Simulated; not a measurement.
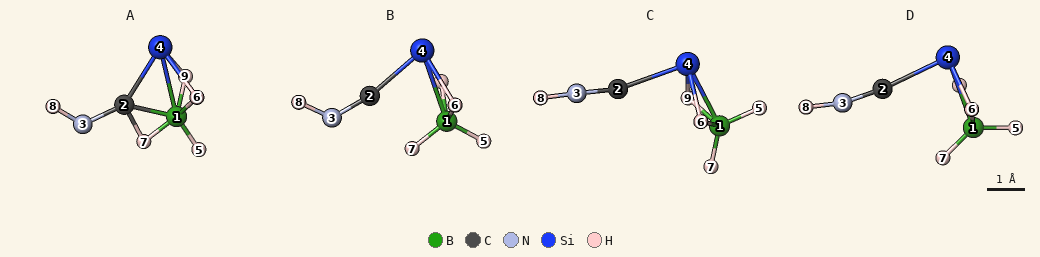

4 geometries from one relaxation of CH5BNSi (charge +1), in shuffled order. A ball-and-stick model, seen at a tilt.



Level of theory: RKS PBE-D4/def2-SVP. Settings: force threshold 0.03 eV/Å; at most 250 steps.

Q: Order the frames from highest to lowest energy.

A: A, B, D, C. They are steps 0, 8, 12, 21, at +2.064 eV, +0.945 eV, +0.129 eV relative to the last. H5 moves most after the best rigid fit: 1.62 Å. By element the largest moves are H 1.62 Å, N 1.20 Å, C 0.90 Å, B 0.72 Å, Si 0.54 Å. Near-neighbour distances that change, for instance: C2–H7 1.257 → 3.581 Å, B1–C2 1.534 → 3.126 Å, C2–Si4 1.915 → 2.059 Å, C2–N3 1.274 → 1.166 Å. Bonds break: B1–C2 (1.53 → 3.13 Å), C2–H7 (1.26 → 3.58 Å). Among the angles between lasting bonds that change: Si4–B1–H5 160.5° → 93.6°, C2–N3–H8 122.5° → 178.6°, B1–Si4–C2 44.6° → 98.2°. After 20 accepted moves (21 points after the start) the energy has fallen by 2.064 eV. Largest force component: 4.5 eV/Å at the start, 0.023 eV/Å at the end. The line search rejected the trial step at point 20 of the run, counted from 0.

Cost: the run behind this (9 atoms in its input) took 29 s of wall time on 2 threads of Arm Neoverse V2. Launch command: `dft run in.yaml --threads 2 --pin off --events-out ev --progress --plain --max-ram 4352MiB`. The host was shared, so the time is rough. The program was a development build.
